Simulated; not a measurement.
# BH3OSSi: molecular dynamics

The plan is to follow the molecule's vibrations and see whether its bonds hold. The start is relaxed first. Runs: 40 steps of 3 fs under a Langevin thermostat at 300 K; 40 steps of 2 fs at constant energy (fourth-order Milne integrator), with velocities drawn for 500 K. SMILES of the start: S[SiH]1BO1.

Program: an electronic-structure code. Level of theory: RHF/def2-SVP. These are calculated values, not measurements.

**1. The structure to begin with**

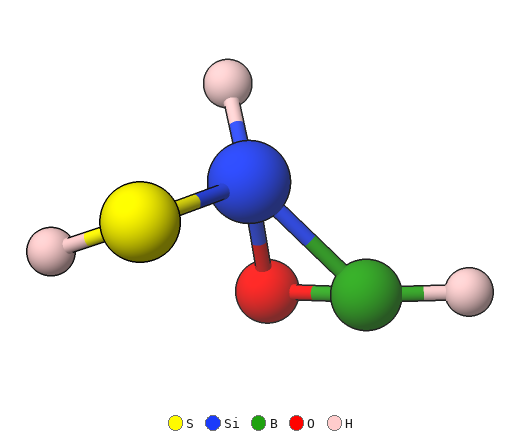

The starting structure, seen from a chosen angle (sulfur yellow, silicon blue, boron green, oxygen red, hydrogen pink).

Coordinates:

```xyz
7

S    -1.9914   -0.0142    0.6828
Si    0.0260    0.4813    0.3269
B     1.1523   -1.1020   -0.0383
O     0.6157   -0.2816   -1.0670
H    -2.4037    0.4868   -0.6241
H     0.4555    1.9045    0.2364
H     2.2068   -1.5428    0.4376
```

**2. Preparing the start**

The input, input.yaml:

```yaml
crystal:
  periodic: [false, false, false]
  atoms:
    - { symbol: S, position_ang: [-1.9914, -0.0142, 0.6828] }
    - { symbol: Si, position_ang: [0.026, 0.4813, 0.3269] }
    - { symbol: B, position_ang: [1.1523, -1.102, -0.0383] }
    - { symbol: O, position_ang: [0.6157, -0.2816, -1.067] }
    - { symbol: H, position_ang: [-2.4037, 0.4868, -0.6241] }
    - { symbol: H, position_ang: [0.4555, 1.9045, 0.2364] }
    - { symbol: H, position_ang: [2.2068, -1.5428, 0.4376] }
basis:
  gaussian: { orbitals: def2-SVP }
hamiltonian:
  xc: hf
relax:
  f_tol: 0.02
  max_steps: 40
scf:
  lower_state_search: "off"
```

Started as:

```console
$ dft run input.yaml --threads 1 --pin off --max-ram 2048MiB --backend cpu --events-out ev --progress --plain --runs-dir out
```

What it wrote, shortened:

```text
Warning: RAYON_NUM_THREADS=1 ignored (pool sized by the plan → 1); use --threads N
[...]
Functional definition: HF
[...]
810 factors; integrals over basis functions are off by at most 3.7e-4 eV
[...]
mean field -21427.57066679 eV, -787.4486978754 hartree, gradient 1.3e-6 eV, S^2 0.000000; 0 other end points of the search recorded, 0 dependent functions left out
[...]
reference -21427.57066679 eV, -787.4486978754 hartree; 23, 23 occupied and 56, 56 virtual orbitals, 810 factors
relax step   1: F+E_penalty+E_count = -21427.57066679 eV  Δ(F+E_penalty+E_count) = +0.000e0 eV  max|allowed force component| = 4.564e0 eV/Å  Δτ_max = 0.0000 Å  (25 SCF iters, accepted)
[...]
relax step   3: F+E_penalty+E_count = -21428.84236094 eV  Δ(F+E_penalty+E_count) = -2.410e-1 eV  max|allowed force component| = 1.447e0 eV/Å  Δτ_max = 0.1409 Å  (27 SCF iters, accepted)
[...]
relax step   5: F+E_penalty+E_count = -21428.91460663 eV  Δ(F+E_penalty+E_count) = -1.557e-2 eV  max|allowed force component| = 7.908e-1 eV/Å  Δτ_max = 0.1628 Å  (27 SCF iters, accepted)
[...]
relax step   7: F+E_penalty+E_count = -21428.94362316 eV  Δ(F+E_penalty+E_count) = -7.923e-3 eV  max|allowed force component| = 1.162e-1 eV/Å  Δτ_max = 0.0387 Å  (27 SCF iters, accepted)
[...]
relax step   9: F+E_penalty+E_count = -21428.94464338 eV  Δ(F+E_penalty+E_count) = -5.944e-4 eV  max|allowed force component| = 3.201e-2 eV/Å  Δτ_max = 0.0132 Å  (27 SCF iters, accepted)
[...]
relax step  10: F+E_penalty+E_count = -21428.94468679 eV  Δ(F+E_penalty+E_count) = -4.341e-5 eV  max|allowed force component| = 1.764e-2 eV/Å  Δτ_max = 0.0032 Å  (28 SCF iters, accepted)
Total energy: -21428.94468679 eV, -787.4991921792 hartree
Atom 0 at    -2.065776    -0.114568     0.428551 Å, force    -0.000373     0.000524    -0.002230 eV/Å
Atom 1 at    -0.000452     0.377402     0.237537 Å, force    -0.010073     0.017642     0.013040 eV/Å
Atom 2 at     1.395761    -0.910179     0.126600 Å, force     0.012074    -0.009437     0.002659 eV/Å
Atom 3 at     0.875714    -0.465807    -1.009462 Å, force     0.003902    -0.007547    -0.014191 eV/Å
Atom 4 at    -2.543515     0.913347    -0.279475 Å, force    -0.002652    -0.000791     0.000209 eV/Å
Atom 5 at     0.145861     1.831145     0.080015 Å, force    -0.000383    -0.002035     0.000799 eV/Å
Atom 6 at     2.253606    -1.699340     0.370533 Å, force    -0.002495     0.001644    -0.000287 eV/Å
Dipole moment:    -0.007589     0.292338     0.126148 e Å
Checks for a lower state left out: stability, starts, cluster_reference, orbital_swaps, neighbouring_geometries, increment
```

It took 15 s on 1 thread of Arm Neoverse V1, shared host; peak memory 0.14 GiB.

Step by step:

| step | energy from step 1 (eV) | largest force component (eV/Å) |
| --- | --- | --- |
| 1 | 0.0000 | 4.5642 |
| 2 | -1.0307 | 1.5331 |
| 3 | -1.2717 | 1.4475 |
| 4 | -1.3284 | 0.7931 |
| 5 | -1.3439 | 0.7908 |
| 6 | -1.3650 | 0.3238 |
| 7 | -1.3730 | 0.1162 |
| 8 | -1.3734 | 0.1476 |
| 9 | -1.3740 | 0.0320 |
| 10 | -1.3740 | 0.0176 |

Step 1 is the start.

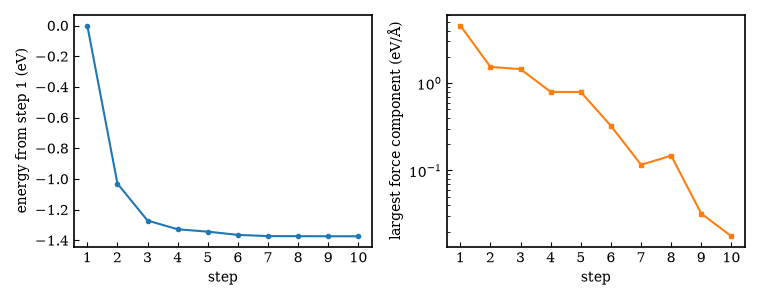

Energy and largest force along the relaxation.

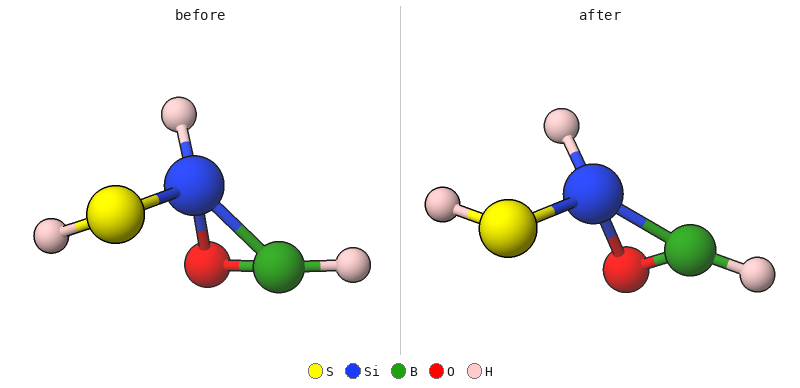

Before and after, at one scale.

After: Bond lengths: S1–Si2 2.132 Å, Si2–B3 1.903 Å, Si2–O4 1.742 Å, B3–O4 1.326 Å, S1–H5 1.336 Å, Si2–H6 1.470 Å, B3–H7 1.191 Å. Angles: S1–Si2–B3 124.1°, S1–Si2–O4 116.1°, S1–Si2–H6 109.5°, B3–Si2–O4 42.4°, B3–Si2–H6 126.2°, O4–Si2–H6 110.6°, Si2–S1–H5 97.0°, Si2–B3–O4 62.3°, Si2–B3–H7 164.8°, O4–B3–H7 132.8°, Si2–O4–B3 75.3°.

**3. Run 1**

40 steps of 3 fs under a Langevin thermostat at 300 K, from the relaxed start.

The input, input.yaml:

```yaml
crystal:
  periodic: [false, false, false]
  atoms:
    - { symbol: S, position_ang: [-2.065776, -0.114568, 0.428551] }
    - { symbol: Si, position_ang: [-0.000452, 0.377402, 0.237537] }
    - { symbol: B, position_ang: [1.395761, -0.910179, 0.1266] }
    - { symbol: O, position_ang: [0.875714, -0.465807, -1.009462] }
    - { symbol: H, position_ang: [-2.543515, 0.913347, -0.279475] }
    - { symbol: H, position_ang: [0.145861, 1.831145, 0.080015] }
    - { symbol: H, position_ang: [2.253606, -1.69934, 0.370533] }
basis:
  gaussian: { orbitals: def2-SVP }
hamiltonian:
  xc: hf
md:
  timestep: 3.0
  n_steps: 40
  ensemble: nvt_langevin
  temperature: 300.0
  initial_velocities: maxwell_boltzmann
  seed: 273650
  friction: 0.02
scf:
  lower_state_search: "off"
```

Started as:

```console
$ dft run input.yaml --threads 1 --pin off --max-ram 2048MiB --backend cpu --events-out ev --progress --plain --runs-dir out
```

What it wrote, shortened:

```text
Warning: RAYON_NUM_THREADS=1 ignored (pool sized by the plan → 1); use --threads N
[...]
[... 1 set-up line as earlier in the session ...]
[...]
810 factors; integrals over basis functions are off by at most 4.9e-4 eV
[...]
mean field -21428.94468793 eV, -787.4991922209 hartree, gradient 1.0e-6 eV, S^2 0.000000; 0 other end points of the search recorded, 0 dependent functions left out
[...]
reference -21428.94468793 eV, -787.4991922209 hartree; 23, 23 occupied and 56, 56 virtual orbitals, 810 factors
md step     0: t =     0.00 fs  T =   257.1 K  F+E_penalty+E_count = -21428.94468793 eV  E_kin = 0.232668 eV  (24 SCF iters)
[...]
md step    10: t =    30.00 fs  T =   198.6 K  F+E_penalty+E_count = -21428.78756858 eV  E_kin = 0.179652 eV  (27 SCF iters)
[...]
md step    20: t =    60.00 fs  T =   260.3 K  F+E_penalty+E_count = -21428.76276118 eV  E_kin = 0.235504 eV  (28 SCF iters)
[...]
md step    40: t =   120.00 fs  T =   400.0 K  F+E_penalty+E_count = -21428.81855589 eV  E_kin = 0.361889 eV  (27 SCF iters)
Total energy: -21428.81855589 eV, -787.4945569541 hartree
Atom 0 at    -2.151090    -0.285007     0.267273 Å, force    -0.332288     0.385699    -0.239740 eV/Å
Atom 1 at    -0.143604     0.414566     0.305007 Å, force     1.110793    -0.274282    -0.050180 eV/Å
Atom 2 at     1.452376    -0.734255     0.358489 Å, force    -2.423164     1.754590    -0.923548 eV/Å
Atom 3 at     1.006773    -0.295863    -0.822184 Å, force     0.011974    -0.207498     0.429400 eV/Å
Atom 4 at    -2.684334     0.841615    -0.268380 Å, force     0.211401    -0.522596     0.169602 eV/Å
Atom 5 at    -0.203534     1.877184     0.079834 Å, force     0.143163    -0.201923     0.141461 eV/Å
Atom 6 at     2.250615    -1.476026     0.679290 Å, force     1.278121    -0.933991     0.473005 eV/Å
Dipole moment:    -0.021195     0.270533     0.159747 e Å
Checks for a lower state left out: stability, starts, cluster_reference, orbital_swaps, neighbouring_geometries, increment
```

Run time: 40 s. Hardware: 1 thread of Arm Neoverse V1, shared host; peak memory 0.13 GiB.

**4. What the atoms did**

The trajectory, every 3 steps (energies from step 0):

| time (fs) | T (K) | potential energy change (meV/atom) |
| --- | --- | --- |
| 0.0 | 257 | 0.0 |
| 9.0 | 97 | 32.9 |
| 18.0 | 216 | 20.5 |
| 27.0 | 150 | 27.6 |
| 36.0 | 295 | 20.6 |
| 45.0 | 190 | 37.3 |
| 54.0 | 310 | 33.8 |
| 63.0 | 304 | 28.4 |
| 72.0 | 182 | 39.7 |
| 81.0 | 335 | 20.4 |
| 90.0 | 172 | 36.9 |
| 99.0 | 338 | 21.5 |
| 108.0 | 388 | 21.3 |
| 117.0 | 400 | 27.3 |
| 120.0 | 400 | 18.0 |

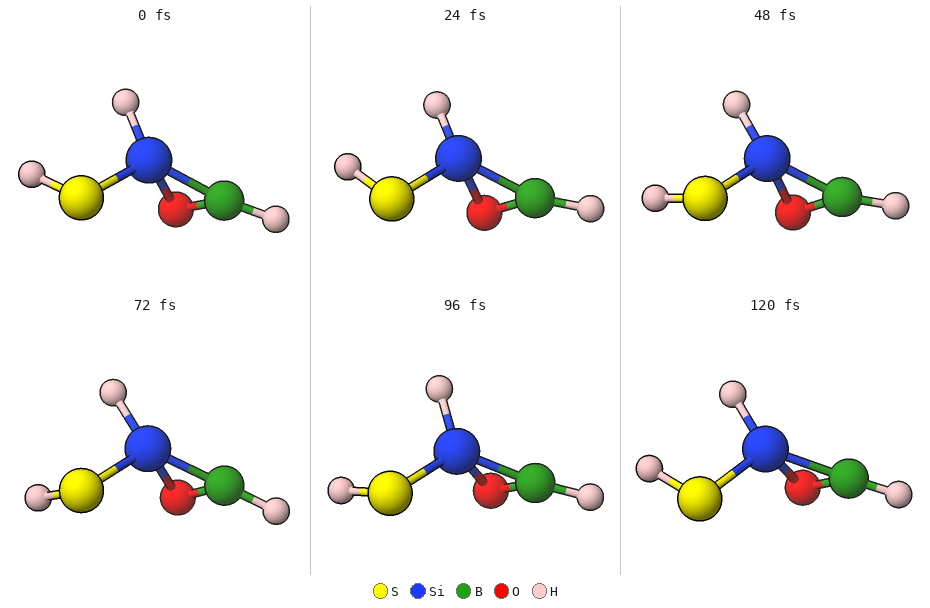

The system at six times, viewed from a chosen angle. Sticks join atoms within a bonding distance in each frame.

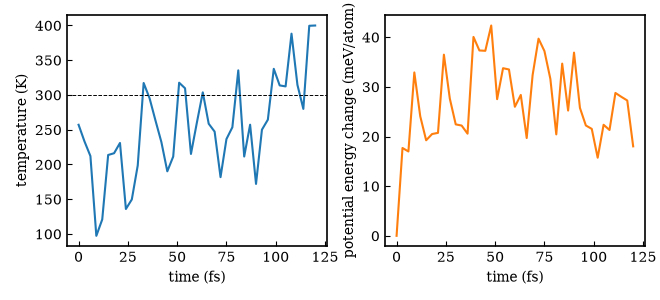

Time series of the run, each on its own scale. The dashed line is the set temperature.

(Continued in part 2 of 2.)
